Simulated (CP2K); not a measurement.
Al$_{3}$BP$_{4}$: single-point calculation

Al$_{3}$BP$_{4}$ (P-43m, 8 atoms in the cell), computed with DFT, PBE, Gaussian and plane waves, basis DZVP-MOLOPT-SR-GTH, GTH potentials (CP2K 2026.2).

The structure was built on a prototype by a generator; it need not be a known phase. The geometry comes from this level: r2SCAN (a point of a series of volumes). It belongs to a series of runs on one base structure; here: volume -12%.

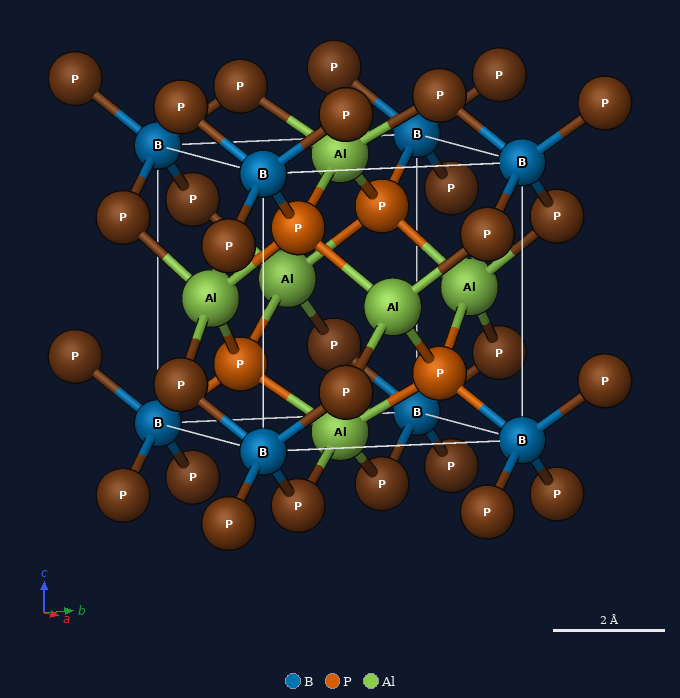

Fig. 1: The input geometry (ball-and-stick view of the cell of the calculation, seen slightly off an axis; neighbours outside the cell are drawn fainter). An atom can appear more than once, as a periodic image. Near neighbours in the periodic cell (some may lie outside the picture): B has 4 P at 1.98 Å; P has 3 Al at 2.26 Å and 1 B at 1.98 Å; Al has 4 P at 2.26 Å.

## Results in brief

| quantity | value |
| --- | --- |
| outcome | converged |
| space group (tolerance 0.01 Å) | P-43m (215) |
| free energy | −965.9984 eV |
| pressure | 17.71 GPa |
| largest force (length of the vector) | 0.281 eV/Å |
| hardware | 2 threads of Arm Neoverse V1, 24 GiB of memory available, shared host |
| wall time | 19 s (CPU time 31 s) |
| peak memory | 0.35 GiB |

## Notes

The cell is under a pressure of 17.7 GPa at this level, so it is not at its equilibrium volume.

## The input
```
&GLOBAL
 PROJECT run
 RUN_TYPE ENERGY_FORCE
 PRINT_LEVEL LOW
&END GLOBAL
&FORCE_EVAL
 METHOD QS
 STRESS_TENSOR ANALYTICAL
 &DFT
  BASIS_SET_FILE_NAME BASIS_MOLOPT
  POTENTIAL_FILE_NAME GTH_POTENTIALS
  &QS
   EXTRAPOLATION USE_GUESS
  &END QS
  &MGRID
   CUTOFF 350
   REL_CUTOFF 50
  &END MGRID
  &XC
   &XC_FUNCTIONAL PBE
   &END XC_FUNCTIONAL
  &END XC
  &KPOINTS
   SCHEME MONKHORST-PACK 5 5 5
   SYMMETRY F
   FULL_GRID F
  &END KPOINTS
  &SCF
   ADDED_MOS 14
   EPS_SCF 1e-6
   MAX_SCF 80
   &DIAGONALIZATION
   &END DIAGONALIZATION
   &MIXING
    METHOD BROYDEN_MIXING
    ALPHA 0.3
   &END MIXING
   &SMEAR
    METHOD FERMI_DIRAC
    ELECTRONIC_TEMPERATURE [K] 232
   &END SMEAR
   &PRINT
    &ITERATION_INFO
    &END ITERATION_INFO
   &END PRINT
  &END SCF
 &END DFT
 &SUBSYS
  &CELL
   A 5.03629159 0.00000000 0.00000000
   B -0.00000000 5.03629159 0.00000000
   C 0.00000000 -0.00000000 5.03629159
  &END CELL
  &COORD
   SCALED
   B 0.00000000 0.00000000 0.00000000
   P 0.22680435 0.22680435 0.22680435
   Al 0.50000000 0.50000000 0.00000000
   P 0.77319565 0.77319565 0.22680435
   Al 0.50000000 0.00000000 0.50000000
   P 0.77319565 0.22680435 0.77319565
   Al 0.00000000 0.50000000 0.50000000
   P 0.22680435 0.77319565 0.77319565
  &END COORD
  &KIND B
   BASIS_SET DZVP-MOLOPT-SR-GTH
   POTENTIAL GTH-PBE
  &END KIND
  &KIND P
   BASIS_SET DZVP-MOLOPT-SR-GTH
   POTENTIAL GTH-PBE
  &END KIND
  &KIND Al
   BASIS_SET DZVP-MOLOPT-SR-GTH
   POTENTIAL GTH-PBE
  &END KIND
 &END SUBSYS
 &PRINT
  &STRESS_TENSOR
  &END STRESS_TENSOR
  &FORCES
  &END FORCES
 &END PRINT
&END FORCE_EVAL
```

Run as:
```bash
cp2k.psmp -i run.inp
```

## Log
```
6yb4m4

 CP2K| version string:                                       CP2K version 2026.2
 CP2K|            -lib tblite libvori libbqb
 CP2K| Input file name                                                   run.inp

 GLOBAL| Force Environment number                                              1
 GLOBAL| Cholesky decomposition library                                ScaLAPACK
 GLOBAL| Direct generalized diagonalization requested                          F
 GLOBAL| Matrix multiplication library                                 ScaLAPACK

 GENERATE|  Preliminary Number of Bonds generated:                             0
 GENERATE|  Achieved consistency in connectivity generation.

 *******************************************************************************
 *******************************************************************************
 **                                                                           **
 **     #####                         ##              ##                      **
 **    ##   ##            ##          ##              ##                      **
 **   ##     ##                       ##            ######                    **
 **   ##     ##  ##   ##  ##   #####  ##  ##   ####   ##    #####    #####    **
 **   ##     ##  ##   ##  ##  ##      ## ##   ##      ##   ##   ##  ##   ##   **
 **   ##  ## ##  ##   ##  ##  ##      ####     ###    ##   ######   ######    **
 **    ##  ###   ##   ##  ##  ##      ## ##      ##   ##   ##       ##        **
 **     #######   #####   ##   #####  ##  ##  ####    ##    #####   ##        **
 **           ##                                                    ##        **
 **                                                                           **
 **                                                ... make the atoms dance   **
 **                                                                           **
 **                      J. Chem. Phys. 152, 194103 (2020)                    **
 **                                                                           **
 *******************************************************************************

 TOTAL NUMBERS AND MAXIMUM NUMBERS

  Total number of            - Atomic kinds:                                   3
                             - Atoms:                                          8
                             - Shell sets:                                     8
                             - Shells:                                        40
                             - Primitive Cartesian functions:                 32
                             - Cartesian basis functions:                    112
                             - Spherical basis functions:                    104

  Maximum angular momentum of- Orbital basis functions:                        2
                             - Local part of the GTH pseudopotential:          2
                             - Non-local part of the GTH pseudopotential:      2

 SCF PARAMETERS         Density guess:                                    ATOMIC
                        --------------------------------------------------------
                        max_scf:                                              80
                        max_scf_history:                                       0
                        max_diis:                                              4
                        --------------------------------------------------------
                        eps_scf:                                        1.00E-06
                        eps_scf_history:                                0.00E+00
                        eps_diis:                                       1.00E-01
                        eps_eigval:                                     1.00E-05
                        --------------------------------------------------------
                        level_shift [a.u.]:                             0.000000
                        added MOs                                        14    0
                        --------------------------------------------------------
                        Mixing method:                            BROYDEN_MIXING
                                                charge density mixing in g-space
                        --------------------------------------------------------
                        Smear method:                                FERMI_DIRAC
                        Electronic temperature [K]:                        232.0
                        Electronic temperature [a.u.]:                  7.35E-04
                        Accuracy threshold:                             1.00E-10
                        --------------------------------------------------------
                        No outer SCF

 Extrapolation method: initial_guess

 Number of electrons:                                                         32
 Number of occupied orbitals:                                                 16
 Number of molecular orbitals:                                                30

 Number of orbital functions:                                                104
 Number of independent orbital functions:                                    104

 SCF WAVEFUNCTION OPTIMIZATION

  ------------------------------------------------------------------------------
     1 NoMix/Diag. 0.30E+00    1.1     1.37051542       -36.2935636792 -3.63E+01
     2 Broy./Diag. 0.30E+00    1.2     0.10263436       -34.6110711134  1.68E+00
     3 Broy./Diag. 0.30E+00    1.2     0.08102671       -35.1996783003 -5.89E-01
     4 Broy./Diag. 0.30E+00    1.2     0.01453571       -35.5399929804 -3.40E-01
     5 Broy./Diag. 0.30E+00    1.2     0.00527463       -35.5360681290  3.92E-03
     6 Broy./Diag. 0.30E+00    1.2     0.00138125       -35.5083918143  2.77E-02
     7 Broy./Diag. 0.30E+00    1.2     0.00072876       -35.5000564870  8.34E-03
     8 Broy./Diag. 0.30E+00    1.2     0.00005490       -35.4999143023  1.42E-04
     9 Broy./Diag. 0.30E+00    1.2     0.00008662       -35.4997776029  1.37E-04
    10 Broy./Diag. 0.30E+00    1.2     0.00001342       -35.4997004504  7.72E-05
    11 Broy./Diag. 0.30E+00    1.2     0.00000232       -35.4997154397 -1.50E-05
    12 Broy./Diag. 0.30E+00    1.2     0.00000250       -35.4997850847 -6.96E-05
    13 Broy./Diag. 0.30E+00    1.2     0.00000179       -35.4997931187 -8.03E-06
    14 Broy./Diag. 0.30E+00    1.2     0.00000053       -35.4997877007  5.42E-06

  *** SCF run converged in    14 steps ***

  Electronic density on regular grids:        -32.0000000000        0.0000000000
  Core density on regular grids:               31.9999999943       -0.0000000057
  Total charge density on r-space grids:       -0.0000000057
  Total charge density g-space grids:          -0.0000000057

  Overlap energy of the core charge distribution:               0.00000000792847
  Self energy of the core charge distribution:                -88.58856643754125
  Core Hamiltonian energy:                                     20.62697405179332
  Hartree energy:                                              43.00820105975363
  Exchange-correlation energy:                                -10.54639638259511
  Electronic entropic energy:                                  -0.00000000000010
  Fermi energy:                                                 0.25031105264781

  Total energy:                                               -35.49978770066102
  Total energy (extrapolated to T->0):                        -35.49978770066097

 ENERGY| Total FORCE_EVAL ( QS ) energy [hartree]            -35.499786175635450

 FORCES| Atomic forces [hartree/bohr]
 FORCES|   Atom     x               y               z               |f|
 FORCES|      1 -8.00761162E-11  9.51451578E-10  1.41592422E-09   1.70778034E-09
 FORCES|      2 -3.15288198E-03 -3.15288011E-03 -3.15287494E-03   5.46094664E-03
 FORCES|      3 -6.36229204E-09 -9.76718706E-09 -1.91008512E-09   1.18120755E-08
 FORCES|      4  3.15289947E-03  3.15289755E-03 -3.15290671E-03   5.46098515E-03
 FORCES|      5  3.20408713E-09 -1.23514106E-09 -2.20470055E-08   2.23128259E-08
 FORCES|      6  3.15289863E-03 -3.15290238E-03  3.15290784E-03   5.46098810E-03
 FORCES|      7  4.36401930E-09 -5.42608536E-09 -9.33085663E-09   1.16426781E-08
 FORCES|      8 -3.15291724E-03  3.15290042E-03  3.15290569E-03   5.46099648E-03
 FORCES| Sum     8.04479400E-12  5.18021260E-12  4.68214443E-13
 FORCES| Total atomic force                                       9.57979842E-12

 STRESS| Analytical stress tensor [bar]
 STRESS|                        x                   y                   z
 STRESS|      x        1.77072970356E+05   5.28543425022E-02   4.78074773893E-02
 STRESS|      y        5.28543425022E-02   1.77072957262E+05   1.34554560466E-02
 STRESS|      z        4.78074773893E-02   1.34554560466E-02   1.77072964177E+05
 STRESS| 1/3 Trace                                             1.77072963932E+05
 STRESS| Determinant                                           5.55209348833E+15

 STRESS| Eigenvectors and eigenvalues of the analytical stress tensor [bar]
 STRESS|                        1                   2                   3
 STRESS| Eigenvalues   1.77072900533E+05   1.77072947792E+05   1.77073043470E+05
 STRESS|      x          -0.712437066327     -0.075672007150      0.697644016571
 STRESS|      y           0.565301460096     -0.650927049765      0.506683565057
 STRESS|      z           0.415773599135      0.755359333840      0.506522053857
```

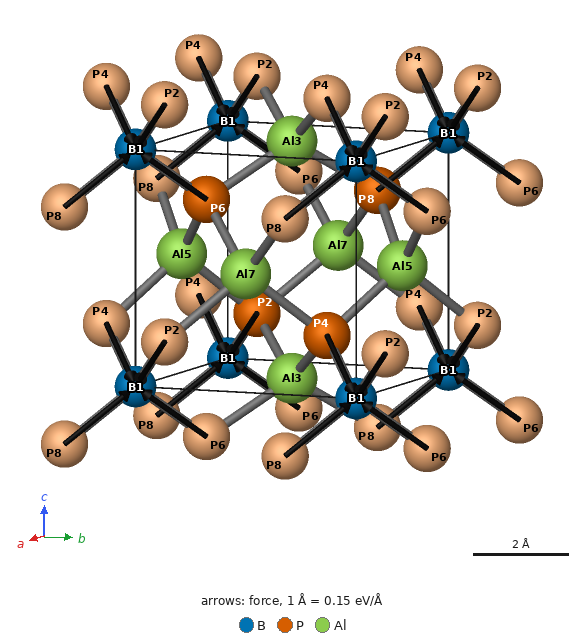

Fig. 2: Forces on the atoms as black arrows (ball-and-stick view of the cell of the calculation, seen slightly off an axis; neighbours outside the cell are drawn fainter; atoms are numbered from 1 in the order of the input). The largest act on all 4 P atoms (0.28 eV/Å). The geometry is not a stationary point of this energy.
